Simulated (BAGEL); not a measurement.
# HF/6-31G(d) (density fitting with qzvpp-jkfit, spherical functions) run of CH4GeN2 (SMILES N#[C][GeH2][NH2])

Aim: the vertical ionisation energy of CH4GeN2 at HF/6-31G* (density fitting with qzvpp-jkfit, spherical functions), from 2 runs. 

The results are computed with BAGEL 1.2.2.

5 further runs of the same task are left out: 3 that didn't finish, 2 set aside as unsound or not needed.

## Step 1: Starting point

CH4GeN2 has 8 atoms, charge 0, and is taken as a singlet. SMILES: `N#[C][GeH2][NH2]`. Geometry: a GFN2-xTB relaxation, a rough one for these elements and not checked as a minimum. This is one conformer, not always the lowest.

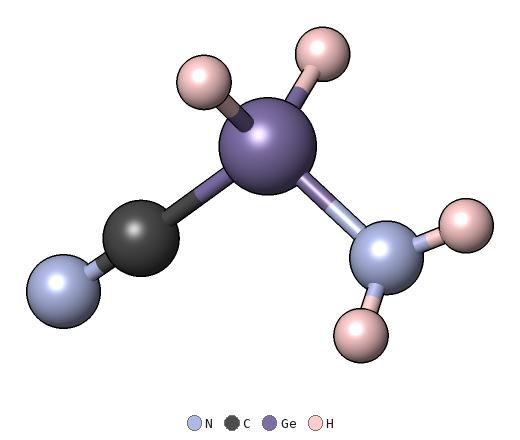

The structure, seen from a chosen angle (nitrogen light blue, carbon dark grey, germanium purple, hydrogen pink).

## Step 2: The energy at HF/6-31G(d) (density fitting with qzvpp-jkfit, spherical functions)

Input file input.json:

```json
{ "bagel": [

{
  "title": "molecule",
  "basis": "6-31gs.json",
  "df_basis": "qzvpp-jkfit",
  "angstrom": true,
  "geometry": [
    { "atom": "N", "xyz": [       2.044500,      -1.129510,       1.660390 ] },
    { "atom": "C", "xyz": [       1.330610,      -0.491770,       1.033100 ] },
    { "atom": "Ge", "xyz": [       0.176480,       0.603390,      -0.034910 ] },
    { "atom": "N", "xyz": [      -1.219540,      -0.451350,      -0.461620 ] },
    { "atom": "H", "xyz": [       1.031930,       1.122450,      -1.169470 ] },
    { "atom": "H", "xyz": [      -0.349150,       1.723630,       0.805240 ] },
    { "atom": "H", "xyz": [      -1.021070,      -1.349670,      -0.880310 ] },
    { "atom": "H", "xyz": [      -1.993760,      -0.027160,      -0.952440 ] }
  ]
},

{
  "title": "hf"
},

{
  "title": "print",
  "file": "orbitals.molden",
  "orbitals": true
}

]}
```

The basis set 6-31G* is read from a file made from the Basis Set Exchange's data (not shown).

Launch:

```bash
$ BAGEL_NUM_THREADS=1 BAGEL input.json > input.out
```

Standard output:

```text
* using 1 threads per process

  ===============================================================
  ===============================================================

  *** Geometry ***

  { "atom" : "N", "xyz" : [      3.863545,     -2.134465,      3.137682 ] },
  { "atom" : "C", "xyz" : [      2.514488,     -0.929311,      1.952276 ] },
  { "atom" : "Ge", "xyz" : [      0.333499,      1.140242,     -0.065970 ] },
  { "atom" : "N", "xyz" : [     -2.304597,     -0.852928,     -0.872335 ] },
  { "atom" : "H", "xyz" : [      1.950065,      2.121123,     -2.209978 ] },
  { "atom" : "H", "xyz" : [     -0.659798,      3.257189,      1.521683 ] },
  { "atom" : "H", "xyz" : [     -1.929543,     -2.550507,     -1.663545 ] },
  { "atom" : "H", "xyz" : [     -3.767660,     -0.051325,     -1.799851 ] },

  Number of auxiliary basis functions:      567

  Since a DF basis is specified, we compute 2- and 3-index integrals:
    o Being stored without compression. Storage requirement is 0.031 GB

  Number of basis functions:       82
  Number of electrons      :       56

    * METHOD: MOLECULE                             0.27

  *** RHF ***

  === Nuclear Repulsion ===
   246.4305963908

      * DIIS with orbital gradients will be used.

  === RHF iteration (6-31gs.json) ===
      0      -2223.88650918          0.02334576           0.08
      1      -2224.02305891          0.01829432           0.07
      2      -2224.16043649          0.00236171           0.07
      3      -2224.16312329          0.00115561           0.07
      4      -2224.16379279          0.00016503           0.07
      5      -2224.16381300          0.00005659           0.07
      6      -2224.16381584          0.00002097           0.07
      7      -2224.16381628          0.00000735           0.07
      8      -2224.16381631          0.00000317           0.07
      9      -2224.16381632          0.00000202           0.07
     10      -2224.16381633          0.00000129           0.07
     11      -2224.16381633          0.00000046           0.07
     12      -2224.16381633          0.00000021           0.07
     13      -2224.16381633          0.00000008           0.07
     14      -2224.16381633          0.00000003           0.07
     15      -2224.16381633          0.00000002           0.07
     16      -2224.16381633          0.00000001           0.07
     17      -2224.16381633          0.00000000           0.07
    * SCF iteration converged.

    * Permanent dipole moment:
           (    1.021704,    -0.803730,     1.355828) a.u.

    * METHOD: HF                                   1.49

    * METHOD: PRINT                                0.01

  ===============================================================
```

It took 2 s on 1 thread of Intel Xeon 6975P-C (Granite Rapids), shared host; peak memory 0.15 GiB.

## Step 3: The doublet cation, same level

Input file job.json:

```json
{ "bagel": [

{
  "title": "molecule",
  "basis": "6-31gs.json",
  "df_basis": "qzvpp-jkfit",
  "angstrom": "true",
  "geometry": [
    { "atom": "N", "xyz": [    2.044500,   -1.129510,    1.660390 ] },
    { "atom": "C", "xyz": [    1.330610,   -0.491770,    1.033100 ] },
    { "atom": "Ge", "xyz": [    0.176480,    0.603390,   -0.034910 ] },
    { "atom": "N", "xyz": [   -1.219540,   -0.451350,   -0.461620 ] },
    { "atom": "H", "xyz": [    1.031930,    1.122450,   -1.169470 ] },
    { "atom": "H", "xyz": [   -0.349150,    1.723630,    0.805240 ] },
    { "atom": "H", "xyz": [   -1.021070,   -1.349670,   -0.880310 ] },
    { "atom": "H", "xyz": [   -1.993760,   -0.027160,   -0.952440 ] }
  ]
},
{ "title": "uhf", "charge": 1, "nopen": 1 },
{ "title": "print", "file": "orbitals.molden", "orbitals": "true" }

]}
```

The basis set 6-31G* is read from a file made from the Basis Set Exchange's data (not shown).

Launch:

```bash
$ BAGEL_NUM_THREADS=1 BAGEL job.json > job.out
```

Standard output:

```text
* using 1 threads per process

  ===============================================================
  ===============================================================

  *** Geometry ***

  { "atom" : "N", "xyz" : [      3.863545,     -2.134465,      3.137682 ] },
  { "atom" : "C", "xyz" : [      2.514488,     -0.929311,      1.952276 ] },
  { "atom" : "Ge", "xyz" : [      0.333499,      1.140242,     -0.065970 ] },
  { "atom" : "N", "xyz" : [     -2.304597,     -0.852928,     -0.872335 ] },
  { "atom" : "H", "xyz" : [      1.950065,      2.121123,     -2.209978 ] },
  { "atom" : "H", "xyz" : [     -0.659798,      3.257189,      1.521683 ] },
  { "atom" : "H", "xyz" : [     -1.929543,     -2.550507,     -1.663545 ] },
  { "atom" : "H", "xyz" : [     -3.767660,     -0.051325,     -1.799851 ] },

  Number of auxiliary basis functions:      567

  Since a DF basis is specified, we compute 2- and 3-index integrals:
    o Being stored without compression. Storage requirement is 0.031 GB

  Number of basis functions:       82
  Number of electrons      :       56

    * METHOD: MOLECULE                             0.26

  *** Open-shell HF ***

  === Nuclear Repulsion ===
   246.4305963908

      * DIIS with orbital gradients will be used.

  === UHF iteration (6-31gs.json) ===
      0      -2223.44584233          0.04710344           0.16
      1      -2223.58053077          0.04418760           0.18
      2      -2223.64371355          0.03878757           0.15
      3      -2223.81005475          0.00422833           0.15
      4      -2223.82239044          0.00298649           0.14
      5      -2223.82920432          0.00148814           0.14
      6      -2223.83183806          0.00053982           0.18
      7      -2223.83221083          0.00021588           0.15
      8      -2223.83236919          0.00010050           0.15
      9      -2223.83242445          0.00005438           0.14
     10      -2223.83245024          0.00002352           0.14
     11      -2223.83245582          0.00001113           0.14
     12      -2223.83245747          0.00000593           0.18
     13      -2223.83245805          0.00000339           0.15
     14      -2223.83245847          0.00000240           0.14
     15      -2223.83245894          0.00000157           0.14
     16      -2223.83245943          0.00000082           0.14
     17      -2223.83245982          0.00000047           0.14
     18      -2223.83246002          0.00000038           0.18
     19      -2223.83246021          0.00000028           0.15
     20      -2223.83246053          0.00000024           0.14
     21      -2223.83246078          0.00000022           0.14
     22      -2223.83246106          0.00000021           0.14
     23      -2223.83246152          0.00000019           0.17
     24      -2223.83246235          0.00000017           0.15
     25      -2223.83246277          0.00000015           0.15
     26      -2223.83246311          0.00000012           0.14
     27      -2223.83246346          0.00000007           0.14
     28      -2223.83246351          0.00000003           0.14
     29      -2223.83246351          0.00000002           0.17
     30      -2223.83246351          0.00000001           0.15
     31      -2223.83246350          0.00000001           0.15
    * SCF iteration converged.

    * S^2 (UHF) is 0.7629

    * Permanent dipole moment:
           (    2.841383,    -0.131840,     2.199675) a.u.

    * METHOD: UHF                                  5.01

    * METHOD: PRINT                                0.01

  ===============================================================
```

It took 5.7 s on 1 thread of Intel Xeon 6975P-C (Granite Rapids), shared host; peak memory 0.15 GiB.

## Step 4: Results

Level: HF/6-31G* (density fitting with qzvpp-jkfit, spherical functions).

```
                                          quantity           value
                     singlet CH4GeN2: total energy  -2224.16382 Eh
                    singlet CH4GeN2: dipole moment          4.77 D
                      singlet CH4GeN2: HOMO energy       -11.38 eV
                      singlet CH4GeN2: LUMO energy         2.89 eV
                    singlet CH4GeN2: HOMO–LUMO gap        14.27 eV
                      doublet cation: total energy  -2223.83246 Eh
                              doublet cation: ⟨S²⟩           0.763
vertical ionisation energy (to the doublet cation)        9.017 eV
```

In words: Removing an electron at fixed nuclei costs 9.02 eV (208 kcal/mol). The negative HOMO energy of the first species, 11.38 eV, lies 2.36 eV above that difference.
